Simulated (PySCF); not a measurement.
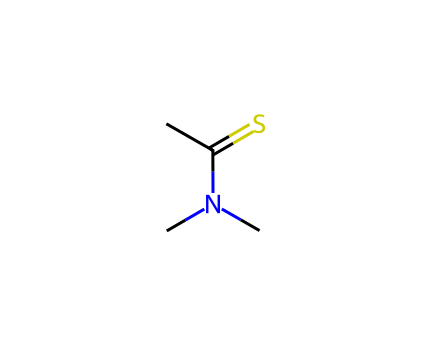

Figure made from data computed with PySCF.

Skeletal drawing of a molecule.

**Write the SMILES.**

CC(=S)N(C)C

**What is the molecular formula?**

C4H9NS.

**An optimisation with PBE0-D3(BJ)/def2-SVP gave a structure of which point group?**

C1.

The PBE0-D3(BJ)/def2-SVP geometry optimisation behind this (15 atoms in its input) took 34 s of wall time on one thread (processor not recorded).
